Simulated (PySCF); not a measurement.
**CH2NO (SMILES C=N[O]): UCCSD/ANO-R1**

What is the vertical ionisation energy of CH2NO at UCCSD/ANO-R1? 

The results are computed with PySCF 2.14.0.

3 further runs of the same task are left out: 1 that didn't finish, 2 set aside as unsound or not needed.

### 1 The structure to begin with

The species is CH2NO (5 atoms), meant as a doublet with charge 0. SMILES: `C=N[O]`. The shape is that of a GFN2-xTB optimisation.

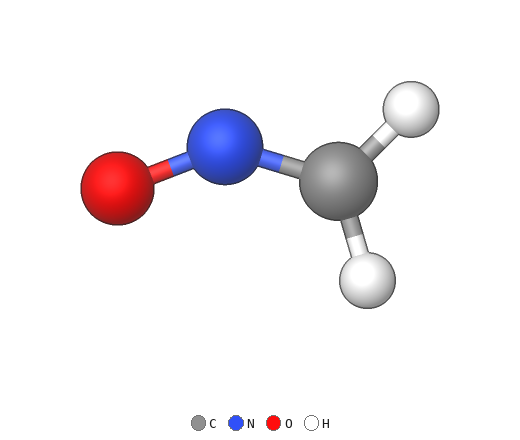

The structure, seen from a chosen angle (carbon grey, nitrogen blue, oxygen red, hydrogen white).

### 2 Energy and forces at UCCSD/ANO-R1

Contents of input.py:

```python
from pyscf import gto, scf, cc

mol = gto.M(
    atom='''
C     -0.680963     0.553746    -0.297235
N      1.232045    -0.283081     0.803833
O      2.494136    -2.182048     1.036477
H     -1.839252    -0.581431    -1.561141
H     -1.205967     2.492813     0.018085
''',
    charge=0,
    spin=1,
    verbose=4,
    basis='ano-r1',
    max_memory=1860,
    unit='bohr',
)

mf = scf.UHF(mol)
mf.max_cycle = 100
mf = mf.newton()
mf.kernel()

mycc = cc.CCSD(mf, frozen=3)
mycc.kernel()
energy = mycc.e_tot
print('Final energy', energy)
grad = mycc.nuc_grad_method().kernel()
```

Run with:

```
$ OMP_NUM_THREADS=1 python input.py
```

Log:

```text
PySCF version 2.14.0

[INPUT] num. atoms = 5
[INPUT] num. electrons = 23
[INPUT] charge = 0
[INPUT] spin (= nelec alpha-beta = 2S) = 1
[INPUT] symmetry False subgroup None
[INPUT] Mole.unit = bohr
[INPUT] Symbol           X                Y                Z      unit          X                Y                Z       unit  Magmom
[INPUT]  1 C     -0.360350101080   0.293029763838  -0.157289988288 AA   -0.680963000000   0.553746000000  -0.297235000000 Bohr   0.0
[INPUT]  2 N      0.651970136828  -0.149800014044   0.425370104985 AA    1.232045000000  -0.283081000000   0.803833000000 Bohr   0.0
[INPUT]  3 O      1.319839932135  -1.154690074734   0.548480008043 AA    2.494136000000  -2.182048000000   1.036477000000 Bohr   0.0
[INPUT]  4 H     -0.973290243539  -0.307680034922  -0.826120240233 AA   -1.839252000000  -0.581431000000  -1.561141000000 Bohr   0.0
[INPUT]  5 H     -0.638170253522   1.319139830685   0.009570169859 AA   -1.205967000000   2.492813000000   0.018085000000 Bohr   0.0

nuclear repulsion = 65.7783158130122
number of shells = 13
number of NR pGTOs = 200
number of NR cGTOs = 52
basis = ano-r1
ecp = {}

******** <class 'pyscf.soscf.newton_ah.SecondOrderUHF'> ********
method = SecondOrderUHF
initial guess = minao
damping factor = 0
level_shift factor = 0
DIIS = <class 'pyscf.scf.diis.CDIIS'>
diis_start_cycle = 1
diis_space = 8
diis_damp = 0
SCF conv_tol = 1e-09
SCF conv_tol_grad = None
SCF max_cycles = 100
direct_scf = True
direct_scf_tol = 1e-13
number electrons alpha = 12  beta = 11
******** <class 'pyscf.scf.uhf.UHF'> Newton solver flags ********
SCF tol = 1e-09
conv_tol_grad = None
max. SCF cycles = 100
direct_scf = True
direct_scf_tol = 1e-13
max_cycle_inner = 12
max_stepsize = 0.05
ah_start_tol = 1e+09
ah_level_shift = 0
ah_conv_tol = 1e-12
ah_lindep = 1e-14
ah_start_cycle = 1
ah_max_cycle = 40
ah_grad_trust_region = 2.5
kf_interval = 4
kf_trust_region = 5
canonicalization = True
Set conv_tol_grad to 3.16228e-05
[... the frontier-level lines of each cycle are left out ...]

Initial guess E= -168.152636919766  |g|= 0.478735
macro= 0  E= -168.278199609821  delta_E= -0.125563  |g|= 0.0664277  4 KF 21 JK
macro= 1  E= -168.282754728178  delta_E= -0.00455512  |g|= 0.0157812  4 KF 20 JK
macro= 2  E= -168.283112219837  delta_E= -0.000357492  |g|= 0.000182192  3 KF 13 JK
macro= 3  E= -168.283112221038  delta_E= -1.20113e-09  |g|= 1.59498e-05  1 KF 5 JK
macro= 4  E= -168.283112221038  delta_E= -2.84217e-14  |g|= 8.56809e-06  1 KF 2 JK
Canonicalize SCF orbitals
macro X = 5  E=-168.283112221038  |g|= 8.56809e-06  total 14 KF 67 JK
converged SCF energy = -168.283112221038  <S^2> = 0.95912436  2S+1 = 2.1992038

******** <class 'pyscf.cc.uccsd.UCCSD'> ********
CC2 = 0
CCSD nocc = (np.int64(9), np.int64(8)), nmo = (49, 49)
frozen orbitals 3
max_cycle = 50
direct = 0
conv_tol = 1e-07
conv_tol_normt = 1e-06
diis_space = 6
diis_start_cycle = 0
diis_start_energy_diff = 1e+09
Init t2, MP2 energy = -0.460969943362307
Init E_corr(UCCSD) = -0.460969943401314
cycle = 1  E_corr(UCCSD) = -0.465652605696696  dE = -0.0046826623  norm(t1,t2) = 0.113922
cycle = 2  E_corr(UCCSD) = -0.48270427750227  dE = -0.0170516718  norm(t1,t2) = 0.0469926
cycle = 3  E_corr(UCCSD) = -0.484261360436374  dE = -0.00155708293  norm(t1,t2) = 0.0380313
cycle = 4  E_corr(UCCSD) = -0.492546868599044  dE = -0.00828550816  norm(t1,t2) = 0.0262775
cycle = 5  E_corr(UCCSD) = -0.492724013258159  dE = -0.000177144659  norm(t1,t2) = 0.00999072
cycle = 6  E_corr(UCCSD) = -0.492434483146367  dE = 0.000289530112  norm(t1,t2) = 0.00449881
cycle = 7  E_corr(UCCSD) = -0.492772985268603  dE = -0.000338502122  norm(t1,t2) = 0.00206606
cycle = 8  E_corr(UCCSD) = -0.492770134804382  dE = 2.85046422e-06  norm(t1,t2) = 0.000753339
cycle = 9  E_corr(UCCSD) = -0.492783079012097  dE = -1.29442077e-05  norm(t1,t2) = 0.000347448
cycle = 10  E_corr(UCCSD) = -0.492781100394923  dE = 1.97861717e-06  norm(t1,t2) = 0.000172885
cycle = 11  E_corr(UCCSD) = -0.492782121136812  dE = -1.02074189e-06  norm(t1,t2) = 7.37032e-05
cycle = 12  E_corr(UCCSD) = -0.492782948320905  dE = -8.27184092e-07  norm(t1,t2) = 4.08694e-05
cycle = 13  E_corr(UCCSD) = -0.492781272492544  dE = 1.67582836e-06  norm(t1,t2) = 1.75423e-05
cycle = 14  E_corr(UCCSD) = -0.492780766040299  dE = 5.06452245e-07  norm(t1,t2) = 6.06228e-06
cycle = 15  E_corr(UCCSD) = -0.492780410601673  dE = 3.55438626e-07  norm(t1,t2) = 2.62826e-06
cycle = 16  E_corr(UCCSD) = -0.492780376622681  dE = 3.39789925e-08  norm(t1,t2) = 1.40836e-06
cycle = 17  E_corr(UCCSD) = -0.492780397087258  dE = -2.04645776e-08  norm(t1,t2) = 6.82635e-07
UCCSD converged
E(UCCSD) = -168.7758926181255  E_corr = -0.4927803970872583
Final energy -168.7758926181255
cycle = 1  norm(lambda1,lambda2) = 0.0391347
cycle = 2  norm(lambda1,lambda2) = 0.0103273
cycle = 3  norm(lambda1,lambda2) = 0.00718137
cycle = 4  norm(lambda1,lambda2) = 0.0041069
cycle = 5  norm(lambda1,lambda2) = 0.0016718
cycle = 6  norm(lambda1,lambda2) = 0.000883255
cycle = 7  norm(lambda1,lambda2) = 0.000410728
cycle = 8  norm(lambda1,lambda2) = 0.000159599
cycle = 9  norm(lambda1,lambda2) = 7.34611e-05
cycle = 10  norm(lambda1,lambda2) = 3.38571e-05
cycle = 11  norm(lambda1,lambda2) = 1.44126e-05
cycle = 12  norm(lambda1,lambda2) = 7.43051e-06
cycle = 13  norm(lambda1,lambda2) = 3.90658e-06
cycle = 14  norm(lambda1,lambda2) = 1.97565e-06
cycle = 15  norm(lambda1,lambda2) = 1.17163e-06
cycle = 16  norm(lambda1,lambda2) = 6.82983e-07
--------------- UCCSD gradients ---------------
         x                y                z
0 C     0.0333862288    -0.0075838679     0.0218187160
1 N    -0.0336946300     0.0009628939    -0.0241482869
2 O     0.0003902597     0.0086672742     0.0032639078
3 H    -0.0001517293     0.0047395470     0.0016185610
4 H     0.0000698708    -0.0067858471    -0.0025528979
----------------------------------------------
```

Wall time 21 s (1 thread of Intel Xeon 6975P-C (Granite Rapids), shared host); peak memory 0.38 GiB.

### 3 The singlet cation, same level

Contents of input.py:

```python
from pyscf import gto, cc

mol = gto.M(
    atom='''
C     -0.680963     0.553746    -0.297235
N      1.232045    -0.283081     0.803833
O      2.494136    -2.182048     1.036477
H     -1.839252    -0.581431    -1.561141
H     -1.205967     2.492813     0.018085
''',
    charge=1,
    unit='bohr',
    basis='ano-r1',
    spin=0,
    max_memory=1860,
    verbose=4,
)

calc0 = mol.RHF()
calc0.max_cycle = 100
calc0.kernel()
if not calc0.converged:
    calc0 = calc0.newton().run(calc0.mo_coeff, calc0.mo_occ)

mycc = cc.CCSD(calc0, frozen=3)
mycc.kernel()
etot = mycc.e_tot
print('E(%s) = %.9f' % ('CCSD', etot))
grad = mycc.nuc_grad_method().kernel()
```

Run with:

```
$ OMP_NUM_THREADS=1 python input.py
```

Log:

```text
PySCF version 2.14.0

[INPUT] num. atoms = 5
[INPUT] num. electrons = 22
[INPUT] charge = 1
[INPUT] spin (= nelec alpha-beta = 2S) = 0
[INPUT] symmetry False subgroup None
[INPUT] Mole.unit = bohr
[INPUT] Symbol           X                Y                Z      unit          X                Y                Z       unit  Magmom
[INPUT]  1 C     -0.360350101080   0.293029763838  -0.157289988288 AA   -0.680963000000   0.553746000000  -0.297235000000 Bohr   0.0
[INPUT]  2 N      0.651970136828  -0.149800014044   0.425370104985 AA    1.232045000000  -0.283081000000   0.803833000000 Bohr   0.0
[INPUT]  3 O      1.319839932135  -1.154690074734   0.548480008043 AA    2.494136000000  -2.182048000000   1.036477000000 Bohr   0.0
[INPUT]  4 H     -0.973290243539  -0.307680034922  -0.826120240233 AA   -1.839252000000  -0.581431000000  -1.561141000000 Bohr   0.0
[INPUT]  5 H     -0.638170253522   1.319139830685   0.009570169859 AA   -1.205967000000   2.492813000000   0.018085000000 Bohr   0.0

nuclear repulsion = 65.7783158130122
number of shells = 13
number of NR pGTOs = 200
number of NR cGTOs = 52
basis = ano-r1
ecp = {}

******** <class 'pyscf.scf.hf.RHF'> ********
method = RHF
initial guess = minao
damping factor = 0
level_shift factor = 0
DIIS = <class 'pyscf.scf.diis.CDIIS'>
diis_start_cycle = 1
diis_space = 8
diis_damp = 0
SCF conv_tol = 1e-09
SCF conv_tol_grad = None
SCF max_cycles = 100
direct_scf = True
direct_scf_tol = 1e-13
Set gradient conv threshold to 3.16228e-05
Initial guess from minao.
init E= -168.818132237354
  HOMO = -0.261953799853163  LUMO = -0.153090813248741  gap/eV = 2.96231
cycle= 1 E= -167.696063199442  delta_E= 1.12  |g|= 0.895  |ddm|= 3.02
  HOMO = -0.763888991097177  LUMO = -0.428630192302296  gap/eV = 9.12286
cycle= 2 E= -167.758423238814  delta_E= -0.0624  |g|= 0.893  |ddm|= 1.35
  HOMO = -0.760993031545116  LUMO = -0.354404329133318  gap/eV = 11.06384
cycle= 3 E= -167.90501155198  delta_E= -0.147  |g|= 0.121  |ddm|= 0.728
  HOMO = -0.727262826945329  LUMO = -0.295725983562938  gap/eV = 11.74272
cycle= 4 E= -167.911248509921  delta_E= -0.00624  |g|= 0.0612  |ddm|= 0.177
  HOMO = -0.737368953646456  LUMO = -0.292787365498817  gap/eV = 12.09768
cycle= 5 E= -167.913914035831  delta_E= -0.00267  |g|= 0.0338  |ddm|= 0.133
  HOMO = -0.740693468641273  LUMO = -0.28737827541606  gap/eV = 12.33533
cycle= 6 E= -167.91474882999  delta_E= -0.000835  |g|= 0.0177  |ddm|= 0.0715
  HOMO = -0.741727690231287  LUMO = -0.284950230993184  gap/eV = 12.42955
cycle= 7 E= -167.915050811398  delta_E= -0.000302  |g|= 0.00635  |ddm|= 0.0636
  HOMO = -0.74210213495362  LUMO = -0.284629376088903  gap/eV = 12.44847
cycle= 8 E= -167.91507186475  delta_E= -2.11e-05  |g|= 0.00168  |ddm|= 0.0141
  HOMO = -0.742123650444845  LUMO = -0.284628950864467  gap/eV = 12.44906
cycle= 9 E= -167.915074012133  delta_E= -2.15e-06  |g|= 0.000539  |ddm|= 0.00408
  HOMO = -0.742140926566902  LUMO = -0.284716979074841  gap/eV = 12.44714
cycle= 10 E= -167.915074301043  delta_E= -2.89e-07  |g|= 0.000168  |ddm|= 0.00155
  HOMO = -0.74216207876231  LUMO = -0.28474325357687  gap/eV = 12.44700
cycle= 11 E= -167.915074330815  delta_E= -2.98e-08  |g|= 5.27e-05  |ddm|= 0.00051
  HOMO = -0.742167317214679  LUMO = -0.284742441632437  gap/eV = 12.44716
cycle= 12 E= -167.915074334172  delta_E= -3.36e-09  |g|= 2.47e-05  |ddm|= 0.000159
  HOMO = -0.742168293155082  LUMO = -0.284741717396594  gap/eV = 12.44721
cycle= 13 E= -167.915074335044  delta_E= -8.72e-10  |g|= 1.31e-05  |ddm|= 9.73e-05
  HOMO = -0.742168445305383  LUMO = -0.284741424826586  gap/eV = 12.44722
Extra cycle  E= -167.915074335271  delta_E= -2.26e-10  |g|= 1.13e-05  |ddm|= 3.46e-05
converged SCF energy = -167.915074335271

******** <class 'pyscf.cc.ccsd.CCSD'> ********
CC2 = 0
CCSD nocc = 8, nmo = 49
frozen orbitals 3
max_cycle = 50
direct = 0
conv_tol = 1e-07
conv_tol_normt = 1e-05
diis_space = 6
diis_start_cycle = 0
diis_start_energy_diff = 1e+09
Init t2, MP2 energy = -168.409164487518  E_corr(MP2) -0.494090152247917
Init E_corr(CCSD) = -0.494090152348853
cycle = 1  E_corr(CCSD) = -0.483215619399992  dE = 0.0108745329  norm(t1,t2) = 0.0891307
cycle = 2  E_corr(CCSD) = -0.508365801726839  dE = -0.0251501823  norm(t1,t2) = 0.0394718
cycle = 3  E_corr(CCSD) = -0.507503565551304  dE = 0.000862236176  norm(t1,t2) = 0.0261366
cycle = 4  E_corr(CCSD) = -0.512854980597634  dE = -0.00535141505  norm(t1,t2) = 0.0130769
cycle = 5  E_corr(CCSD) = -0.513815618430956  dE = -0.000960637833  norm(t1,t2) = 0.00396808
cycle = 6  E_corr(CCSD) = -0.513338329878663  dE = 0.000477288552  norm(t1,t2) = 0.00194112
cycle = 7  E_corr(CCSD) = -0.513267471256767  dE = 7.08586219e-05  norm(t1,t2) = 0.000679065
cycle = 8  E_corr(CCSD) = -0.513305463761741  dE = -3.7992505e-05  norm(t1,t2) = 0.000378989
cycle = 9  E_corr(CCSD) = -0.513293000076897  dE = 1.24636848e-05  norm(t1,t2) = 0.000140002
cycle = 10  E_corr(CCSD) = -0.513294243967812  dE = -1.24389091e-06  norm(t1,t2) = 5.13606e-05
cycle = 11  E_corr(CCSD) = -0.51329190031934  dE = 2.34364847e-06  norm(t1,t2) = 2.43064e-05
cycle = 12  E_corr(CCSD) = -0.513291791878932  dE = 1.08440407e-07  norm(t1,t2) = 1.28925e-05
cycle = 13  E_corr(CCSD) = -0.513292247241661  dE = -4.55362729e-07  norm(t1,t2) = 7.89508e-06
cycle = 14  E_corr(CCSD) = -0.513292004928186  dE = 2.42313475e-07  norm(t1,t2) = 6.36588e-06
cycle = 15  E_corr(CCSD) = -0.513291771516357  dE = 2.33411829e-07  norm(t1,t2) = 5.1892e-06
cycle = 16  E_corr(CCSD) = -0.513291770924004  dE = 5.92352833e-10  norm(t1,t2) = 3.55489e-06
CCSD converged
E(CCSD) = -168.4283661061946  E_corr = -0.5132917709240044
E(CCSD) = -168.428366106
cycle = 1  norm(lambda1,lambda2) = 0.0344002
cycle = 2  norm(lambda1,lambda2) = 0.00888223
cycle = 3  norm(lambda1,lambda2) = 0.00653477
cycle = 4  norm(lambda1,lambda2) = 0.003129
cycle = 5  norm(lambda1,lambda2) = 0.00100885
cycle = 6  norm(lambda1,lambda2) = 0.000472586
cycle = 7  norm(lambda1,lambda2) = 0.00018543
cycle = 8  norm(lambda1,lambda2) = 6.82435e-05
cycle = 9  norm(lambda1,lambda2) = 4.34695e-05
cycle = 10  norm(lambda1,lambda2) = 1.45426e-05
cycle = 11  norm(lambda1,lambda2) = 6.75042e-06
--------------- CCSD gradients ---------------
         x                y                z
0 C     0.0155786671    -0.0501776136    -0.0066389301
1 N    -0.0302824157     0.1270519903     0.0241929101
2 O     0.0171687884    -0.0777404783    -0.0158761508
3 H    -0.0045682626     0.0128424251     0.0012174479
4 H     0.0021032227    -0.0119763235    -0.0028952771
----------------------------------------------
```

It took 16 s on 1 thread of Intel Xeon 6975P-C (Granite Rapids), shared host; peak memory 0.21 GiB.

### 4 Results

At UCCSD/ANO-R1, 3 core orbitals frozen:

```
                                                                 quantity          value
                                              doublet CH2NO: total energy  -168.77589 Eh
                      doublet CH2NO: dipole moment (Hartree–Fock density)         2.54 D
doublet CH2NO: HOMO energy (Hartree–Fock orbitals) (highest over α and β)      -10.83 eV
 doublet CH2NO: LUMO energy (Hartree–Fock orbitals) (lowest over α and β)        2.56 eV
               doublet CH2NO: correlation energy (3 core orbitals frozen)     -492.8 mEh
                         doublet CH2NO: ⟨S²⟩ of the reference determinant          0.959
                                             doublet CH2NO: T1 diagnostic          0.042
                                  doublet CH2NO: largest force on an atom     2.132 eV/Å
                                             singlet cation: total energy  -168.42837 Eh
                      singlet cation: HOMO energy (Hartree–Fock orbitals)      -20.20 eV
                      singlet cation: LUMO energy (Hartree–Fock orbitals)       -7.75 eV
                    singlet cation: HOMO–LUMO gap (Hartree–Fock orbitals)       12.45 eV
              singlet cation: correlation energy (3 core orbitals frozen)     -513.3 mEh
                                            singlet cation: T1 diagnostic          0.031
                                 singlet cation: largest force on an atom     6.831 eV/Å
                       vertical ionisation energy (to the singlet cation)       9.457 eV
```

In words: The vertical ionisation energy comes to 9.46 eV (218 kcal/mol). The largest force (doublet CH2NO) is 2.13 eV/Å: the shape isn't a stationary point for this species at this level. Only the singlet of the ionised species was computed; a triplet could lie lower. ⟨S²⟩ (doublet CH2NO) is 0.96 where a pure doublet has 0.75: the reference is spin-contaminated. Mulliken charges (doublet CH2NO) of the mean-field density run from -0.20 on O3 to +0.07 on C1. The basis (doublet CH2NO) was made for a relativistic Hamiltonian, but the run is non-relativistic.
